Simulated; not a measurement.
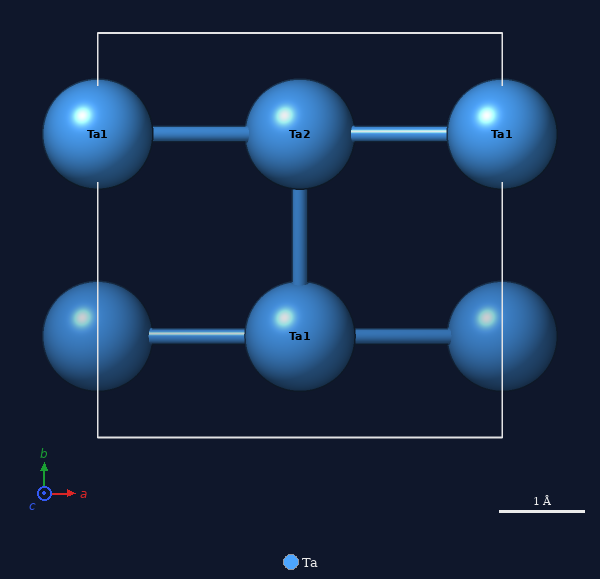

*The starting structure (ball-and-stick view of the cell 2 times as large as that of the calculation, set on its symmetry axes, along the c axis; atoms are numbered from 1 in the order of the input). An atom can appear more than once, as a periodic image.*

Near neighbours in the periodic cell (some may lie outside the picture): Ta has 6 Ta at 2.49 to 2.64 Å.

Ta: geometry relaxation (part 1 of 2)

- system: Ta (I4₁/amd, 2 atoms in the cell)
- method: DFT, PBEsol, PAW with the program's default frozen-core files, scalar-relativistic, no spin polarisation

The structure was built on a prototype by a generator; it need not be a known phase. Its volume is 0.83 times that of the source entry. It belongs to a series of runs on one base structure; here: beta_tin relaxed under pressure, PAW files. Figures and captions count atoms from 1; the log counts them from 0 in places.

Input file
```yaml
crystal:
  lattice:
    - [-2.3994207157, 2.3994207157, 1.3196813936]
    - [2.3994207157, -2.3994207157, 1.3196813936]
    - [2.3994207157, 2.3994207157, -1.3196813936]
  atoms:
    - { symbol: Ta, position: [-0.375, -0.125, -0.25] }
    - { symbol: Ta, position: [0.375, 0.125, 0.25] }
kpoints:
  mp_grid: { grid: [17, 17, 17] }
scf:
  occupations: { method: fermi_dirac, width: 0.08 }
hamiltonian:
  xc: pbesol
  pseudopotentials: { kind: paw }
output:
  forces: true
  stress: true
  eigenvalues: true
  write_density: true
  write_potential: true
  elf: true
  volumetric_format: npy
relax:
  f_tol: 0.005
  max_steps: 40
  cell: { p_target: 58.0, stress_tol: 0.03 }
```

Hardware: 1 thread of Arm Neoverse V2, 24 GiB of memory available, shared host.

Launched with:
```bash
dft run input.yaml --threads 1 --pin off --max-ram 3584MiB --backend cpu --events-out ev --progress --plain --runs-dir out
```

The program's output
```
Engine: dft, aarch64-unknown-linux-gnu
Pseudopotentials: kind: paw
Pseudopotential: Ta, paw, valence charge 13, recommended cutoff 420 eV (normal), Ta.paw
Functional definition: PBEsol
  exchange = pbesol_x
  correlation = pbesol_c
Crystal: 2 atoms, lattice volume = 30.391 Å³
Basis set: ecut = 420 eV, 585 PW (Γ), exchange–correlation on 50×50×50 points (8 copies of the dense FFT grid, shifted against one another)
Bands: 17, of which v1, the nominal top of the filled ones, is band 13 counted from 1 (12 counted from 0)
Symmetry: 16 space group operations
Space group: I41/amd (ITA 141), of the structure as read, at distance tolerance 3.1e-5 Å
k-points: 405 of 4913
Non-local potential: Ta, projectors of the file, l = 0: 3, l = 1: 2, l = 2: 2, l = 3: 1
PAW form: soft (Blöchl's): semilocal exchange-correlation on the pseudo side does not see the compensation charge
PAW frozen core: Ta, regenerated for the run's functional, and the local potential with it (the file was generated under x = pbe(κ = 0.804, μ = 0.2195149727645171), c = pbe(β = 0.06672455060314922))
PAW one-centre angular grid: Ta, 590 points (default); XC on 64 Gauss nodes
Initial density: superposition of atomic densities (neutral atoms: chi_scale 0, normalization atom), corrected by the library's trained network
Initial wavefunctions: pseudopotential atomic-orbital guess
Functional: x = pbesol(κ = 0.804, μ = 0.12345679012345678), c = pbesol(β = 0.046)
SCF iter   1: F=—  HF=-19610.336361 eV  |F-HF|=—  |Δ(HF+E_count)|=         —  Δρ=1.78e-2  dr2=6.27e-2  ethr=1.77e-3  ⟨swp⟩=5.5  Hψ=33440  notcnv=0
preconditioner: auto → none  [metal: Δε(μ)=0.010 eV  Ē_g=5.688 eV  σ=0.080 eV  W_gap=0.03  n_scr=8 (ndim 8)  ℏωp=21.3 eV  f_vac=0.000  D(μ)=1.88/eV (n_scr^D=16)  sad-step TF]
SCF iter   2: F=—  HF=-19610.322402 eV  |F-HF|=—  |Δ(HF+E_count)|=   1.40e-2  Δρ=1.06e-2  dr2=2.39e-2  ethr=2.41e-4  ⟨swp⟩=1.0  Hψ=10126  notcnv=0
SCF iter   3: F=—  HF=-19610.313591 eV  |F-HF|=—  |Δ(HF+E_count)|=   8.81e-3  Δρ=6.33e-4  dr2=3.92e-5  ethr=9.21e-5  ⟨swp⟩=2.0  Hψ=8867  notcnv=0
SCF iter   4: F=—  HF=-19610.313576 eV  |F-HF|=—  |Δ(HF+E_count)|=   1.51e-5  Δρ=7.99e-5  dr2=1.23e-6  ethr=1.51e-7  ⟨swp⟩=2.1  Hψ=11518  notcnv=0
iter 5 did not close the SCF: its close was put off for the readings that it lacked (scf_convergence_deferred on its scf_iter line)
SCF iter   5: F=-19610.313575 eV  HF=-19610.313575 eV  |F-HF|=1.48e-8  |Δ(HF+E_count)|=   4.06e-7  Δρ=1.05e-5  dr2=2.60e-8  ethr=4.74e-9  ⟨swp⟩=3.0  Hψ=12691  notcnv=0
SCF iter   6: F=-19610.313575 eV  HF=-19610.313575 eV  |F-HF|=2.44e-10  |Δ(HF+E_count)|=   8.99e-9  Δρ=2.74e-6  dr2=5.99e-10  ethr=1.00e-10  ⟨swp⟩=5.4  Hψ=39446  notcnv=0
the search or the solves at the SCF's close seem to have found levels that the self-consistency loop had missed (the run counts 2). By its estimate they hold under 1e-12 electrons; where the run keeps them, the occupations were computed again with them
SCF 1 converged in 6 iterations: F = -19610.313575 eV  dr2 = 5.99e-10
  greatest PAW one-centre occupation: 1.000 electrons in one spin orbital (limit 2), on the Ta atom at site 1 (counted from 0), in its partial waves of l = 0
relax step   1: F+E_penalty+E_count = -19610.31357539 eV  Δ(F+E_penalty+E_count) = +0.000e0 eV  max|allowed force component| = 6.939e-18 eV/Å  Δτ_max = 0.0000 Å  P = +57.133 GPa  Ω = 30.391 Å³  (6 SCF iters, dr2 threshold 1.00e-7 eV, accepted)
Crystal: 2 atoms, lattice volume = 30.098 Å³
Initial density: handed on by an earlier stage of this run
Initial wavefunctions: those handed on with the density
iter 1 solved again at ethr=9.11e-6 eV; its pass at ethr=3.10e-3 eV (dr2=2.37e-3 eV) is discarded
SCF iter   1: F=—  HF=-19610.211058 eV  |F-HF|=—  |Δ(HF+E_count)|=         —  Δρ=2.86e-3  dr2=2.41e-3  ethr=9.11e-6  ⟨swp⟩=2.1  Hψ=46872  notcnv=0
preconditioner: auto → none  [metal: Δε(μ)=0.011 eV  Ē_g=5.774 eV  σ=0.080 eV  W_gap=0.03  n_scr=8 (ndim 8)  ℏωp=21.4 eV  f_vac=0.000  D(μ)=1.85/eV (n_scr^D=16)]
SCF iter   2: F=—  HF=-19610.210162 eV  |F-HF|=—  |Δ(HF+E_count)|=   8.97e-4  Δρ=9.41e-4  dr2=1.74e-4  ethr=9.11e-6  ⟨swp⟩=2.4  Hψ=9400  notcnv=0
SCF iter   3: F=—  HF=-19610.210114 eV  |F-HF|=—  |Δ(HF+E_count)|=   4.81e-5  Δρ=1.94e-4  dr2=2.81e-6  ethr=6.67e-7  ⟨swp⟩=2.4  Hψ=9632  notcnv=0
iter 4 did not close the SCF: its close was put off for the readings that it lacked (scf_convergence_deferred on its scf_iter line)
SCF iter   4: F=-19610.210114 eV  HF=-19610.210114 eV  |F-HF|=2.66e-10  |Δ(HF+E_count)|=   7.48e-7  Δρ=7.21e-6  dr2=6.47e-9  ethr=1.08e-8  ⟨swp⟩=2.3  Hψ=11737  notcnv=0
iter 5 did not close the SCF: its close was put off for the readings that it lacked (scf_convergence_deferred on its scf_iter line)
SCF iter   5: F=-19610.210114 eV  HF=-19610.210114 eV  |F-HF|=1.56e-10  |Δ(HF+E_count)|=  8.00e-10  Δρ=9.46e-7  dr2=2.22e-10  ethr=2.49e-11  ⟨swp⟩=2.0  Hψ=9674  notcnv=0
SCF iter   6: F=-19610.210114 eV  HF=-19610.210114 eV  |F-HF|=1.46e-11  |Δ(HF+E_count)|=  8.37e-11  Δρ=1.78e-7  dr2=6.90e-12  ethr=1.00e-12  ⟨swp⟩=4.5  Hψ=34674  notcnv=0
SCF 2 converged in 6 iterations: F = -19610.210114 eV  dr2 = 6.90e-12
relax step   2: F+E_penalty+E_count = -19610.21011434 eV  Δ(F+E_penalty+E_count) = +1.035e-1 eV  max|allowed force component| = 0.000e0 eV/Å  Δτ_max = 0.0000 Å  P = +61.051 GPa  Ω = 30.098 Å³  energy of the carried Pulay correction = +1.408e-4 eV  (6 SCF iters, dr2 threshold 2.00e-7 eV, accepted)
Crystal: 2 atoms, lattice volume = 30.362 Å³
Basis set: ecut = 420 eV, 601 PW (Γ), exchange–correlation on 50×50×50 points (8 copies of the dense FFT grid, shifted against one another)
iter 1 solved again at ethr=5.26e-7 eV; its pass at ethr=3.10e-3 eV (dr2=1.37e-4 eV) is discarded
SCF iter   1: F=—  HF=-19610.308525 eV  |F-HF|=—  |Δ(HF+E_count)|=         —  Δρ=8.09e-4  dr2=1.93e-4  ethr=5.26e-7  ⟨swp⟩=3.2  Hψ=46410  notcnv=0
preconditioner: auto → none  [metal: Δε(μ)=0.006 eV  Ē_g=5.724 eV  σ=0.080 eV  W_gap=0.02  n_scr=8 (ndim 8)  ℏωp=21.3 eV  f_vac=0.000  D(μ)=1.86/eV (n_scr^D=16)]
SCF iter   2: F=—  HF=-19610.308474 eV  |F-HF|=—  |Δ(HF+E_count)|=   5.17e-5  Δρ=2.79e-4  dr2=1.49e-5  ethr=5.26e-7  ⟨swp⟩=2.1  Hψ=9185  notcnv=0
SCF iter   3: F=—  HF=-19610.308476 eV  |F-HF|=—  |Δ(HF+E_count)|=   1.98e-6  Δρ=5.50e-5  dr2=2.46e-7  ethr=5.74e-8  ⟨swp⟩=2.0  Hψ=8939  notcnv=0
iter 4 did not close the SCF: its close was put off for the readings that it lacked (scf_convergence_deferred on its scf_iter line)
SCF iter   4: F=-19610.308476 eV  HF=-19610.308476 eV  |F-HF|=1.35e-10  |Δ(HF+E_count)|=   5.04e-7  Δρ=2.33e-6  dr2=9.63e-10  ethr=9.46e-10  ⟨swp⟩=2.5  Hψ=11456  notcnv=0
iter 5 did not close the SCF: its close was put off for the readings that it lacked (scf_convergence_deferred on its scf_iter line)
SCF iter   5: F=-19610.308476 eV  HF=-19610.308476 eV  |F-HF|=2.91e-11  |Δ(HF+E_count)|=  2.29e-10  Δρ=3.70e-7  dr2=3.84e-11  ethr=3.70e-12  ⟨swp⟩=2.0  Hψ=11627  notcnv=0
SCF iter   6: F=-19610.308476 eV  HF=-19610.308476 eV  |F-HF|=3.64e-12  |Δ(HF+E_count)|=  3.64e-12  Δρ=6.39e-8  dr2=4.25e-13  ethr=1.00e-12  ⟨swp⟩=4.9  Hψ=31635  notcnv=0
SCF 3 converged in 6 iterations: F = -19610.308476 eV  dr2 = 4.25e-13
relax step   3: F+E_penalty+E_count = -19610.30847624 eV  Δ(F+E_penalty+E_count) = -9.836e-2 eV  max|allowed force component| = 0.000e0 eV/Å  Δτ_max = 0.0000 Å  P = +57.666 GPa  Ω = 30.362 Å³  energy of the carried Pulay correction = +1.146e-5 eV  (6 SCF iters, dr2 threshold 2.00e-7 eV, accepted)
Crystal: 2 atoms, lattice volume = 30.335 Å³
iter 1 solved again at ethr=2.48e-9 eV; its pass at ethr=3.10e-3 eV (dr2=6.44e-7 eV) is discarded
SCF iter   1: F=—  HF=-19610.298734 eV  |F-HF|=—  |Δ(HF+E_count)|=         —  Δρ=4.89e-5  dr2=6.12e-7  ethr=2.48e-9  ⟨swp⟩=3.2  Hψ=46454  notcnv=0
preconditioner: auto → none  [metal: Δε(μ)=0.011 eV  Ē_g=5.729 eV  σ=0.080 eV  W_gap=0.03  n_scr=8 (ndim 8)  ℏωp=21.3 eV  f_vac=0.000  D(μ)=1.86/eV (n_scr^D=16)]
iter 2 did not close the SCF: its close was put off for the readings that it lacked (scf_convergence_deferred on its scf_iter line)
SCF iter   2: F=-19610.298734 eV  HF=-19610.298734 eV  |F-HF|=5.36e-8  |Δ(HF+E_count)|=   2.97e-8  Δρ=1.80e-5  dr2=5.20e-8  ethr=2.36e-9  ⟨swp⟩=2.4  Hψ=9350  notcnv=0
iter 3 did not close the SCF: its close was put off for the readings that it lacked (scf_convergence_deferred on its scf_iter line)
SCF iter   3: F=-19610.298734 eV  HF=-19610.298734 eV  |F-HF|=3.92e-9  |Δ(HF+E_count)|=   5.76e-8  Δρ=3.11e-6  dr2=6.89e-10  ethr=2.00e-10  ⟨swp⟩=2.0  Hψ=8805  notcnv=0
iter 4 did not close the SCF: its close was put off for the readings that it lacked (scf_convergence_deferred on its scf_iter line)
SCF iter   4: F=-19610.298734 eV  HF=-19610.298734 eV  |F-HF|=1.82e-11  |Δ(HF+E_count)|=   4.09e-9  Δρ=1.68e-7  dr2=4.73e-12  ethr=2.65e-12  ⟨swp⟩=2.7  Hψ=11993  notcnv=0
iter 5 did not close the SCF: its close was put off for the readings that it lacked (scf_convergence_deferred on its scf_iter line)
SCF iter   5: F=-19610.298734 eV  HF=-19610.298734 eV  |F-HF|=7.28e-12  |Δ(HF+E_count)|=  3.64e-12  Δρ=3.10e-8  dr2=2.65e-13  ethr=1.00e-12  ⟨swp⟩=1.0  Hψ=6885  notcnv=0
SCF iter   6: F=-19610.298734 eV  HF=-19610.298734 eV  |F-HF|=1.82e-11  |Δ(HF+E_count)|=  3.64e-12  Δρ=5.48e-9  dr2=6.05e-15  ethr=1.00e-12  ⟨swp⟩=3.6  Hψ=25785  notcnv=0
SCF 4 converged in 6 iterations: F = -19610.298734 eV  dr2 = 6.05e-15
relax step   4: F+E_penalty+E_count = -19610.29873394 eV  Δ(F+E_penalty+E_count) = +9.742e-3 eV  max|allowed force component| = 1.388e-17 eV/Å  Δτ_max = 0.0000 Å  P = +57.995 GPa  Ω = 30.335 Å³  energy of the carried Pulay correction = +2.481e-5 eV  (6 SCF iters, dr2 threshold 2.00e-7 eV, accepted)
Initial wavefunctions: pseudopotential atomic-orbital guess (no wavefunctions were taken with the density)
iter 1 solved again at ethr=4.17e-8 eV; its pass at ethr=3.10e-3 eV (dr2=1.08e-5 eV) is discarded
SCF iter   1: F=—  HF=-19610.298722 eV  |F-HF|=—  |Δ(HF+E_count)|=         —  Δρ=2.17e-5  dr2=1.39e-8  ethr=4.17e-8  ⟨swp⟩=3.7  Hψ=51280  notcnv=0
SCF iter   2: F=—  HF=-19610.298722 eV  |F-HF|=—  |Δ(HF+E_count)|=   9.11e-8  Δρ=1.07e-5  dr2=3.27e-9  ethr=5.33e-11  ⟨swp⟩=2.5  Hψ=12452  notcnv=0
SCF iter   3: F=—  HF=-19610.298722 eV  |F-HF|=—  |Δ(HF+E_count)|=   3.80e-9  Δρ=5.35e-7  dr2=4.59e-11  ethr=1.26e-11  ⟨swp⟩=2.5  Hψ=11150  notcnv=0
iter 4 did not close the SCF: its close was put off for the readings that it lacked (scf_convergence_deferred on its scf_iter line)
SCF iter   4: F=-19610.298722 eV  HF=-19610.298722 eV  |F-HF|=1.46e-11  |Δ(HF+E_count)|=    0.00e0  Δρ=1.60e-7  dr2=2.70e-12  ethr=1.00e-12  ⟨swp⟩=1.0  Hψ=6903  notcnv=0
iter 5 did not close the SCF: its close was put off for the readings that it lacked (scf_convergence_deferred on its scf_iter line)
SCF iter   5: F=-19610.298722 eV  HF=-19610.298722 eV  |F-HF|=3.64e-12  |Δ(HF+E_count)|=  3.64e-12  Δρ=1.83e-8  dr2=5.82e-14  ethr=1.00e-12  ⟨swp⟩=1.0  Hψ=6885  notcnv=0
iter 6 did not close the SCF: its close was put off for the readings that it lacked (scf_convergence_deferred on its scf_iter line)
SCF iter   6: F=-19610.298722 eV  HF=-19610.298722 eV  |F-HF|=0.00e0  |Δ(HF+E_count)|=  1.09e-11  Δρ=6.65e-9  dr2=7.60e-15  ethr=1.00e-12  ⟨swp⟩=1.0  Hψ=6885  notcnv=0
iter 7 did not close the SCF: its close was put off for the readings that it lacked (scf_convergence_deferred on its scf_iter line)
SCF iter   7: F=-19610.298722 eV  HF=-19610.298722 eV  |F-HF|=0.00e0  |Δ(HF+E_count)|=    0.00e0  Δρ=2.60e-9  dr2=7.26e-16  ethr=1.00e-12  ⟨swp⟩=1.0  Hψ=6885  notcnv=0
SCF iter   8: F=-19610.298722 eV  HF=-19610.298722 eV  |F-HF|=3.64e-12  |Δ(HF+E_count)|=    0.00e0  Δρ=5.50e-10  dr2=6.21e-17  ethr=1.00e-12  ⟨swp⟩=2.2  Hψ=17792  notcnv=0
SCF 5 converged in 8 iterations: F = -19610.298722 eV  dr2 = 6.21e-17
relax step   5: F+E_penalty+E_count = -19610.29872160 eV  Δ(F+E_penalty+E_count) = +1.233e-5 eV  max|allowed force component| = 1.735e-17 eV/Å  Δτ_max = 0.0000 Å  P = +57.995 GPa  Ω = 30.335 Å³  stress off target by 1.04e-2 GPa  SCF on the basis re-selected at this cell (its energy is not comparable with the rows above)  (8 SCF iters)
```

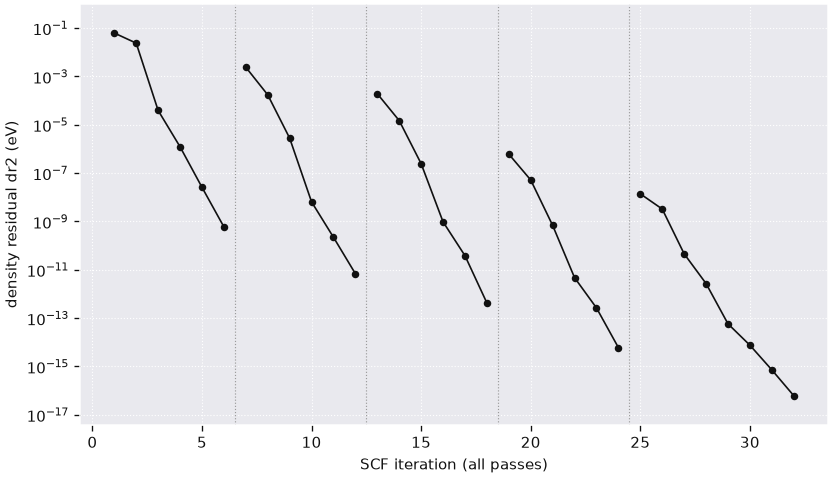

*Convergence of the self-consistent field: density residual dr2 against the SCF iteration. The dotted lines part the SCF passes of the relaxation: geometry steps, rejected trials and re-solves on a re-selected basis.*

The 5 passes take 6 to 8 iterations each, 32 in all.

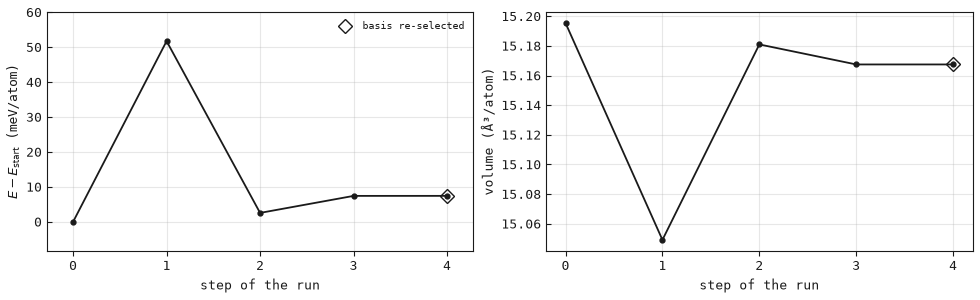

*Progress of the relaxation, step by step (the first geometry is step 0 here and step 1 in the log).*

Time and hardware: the run behind this (2 atoms in its input) needed 61 s (wall time) on one thread of Arm Neoverse V2. The machine was shared, and the program was a development build.
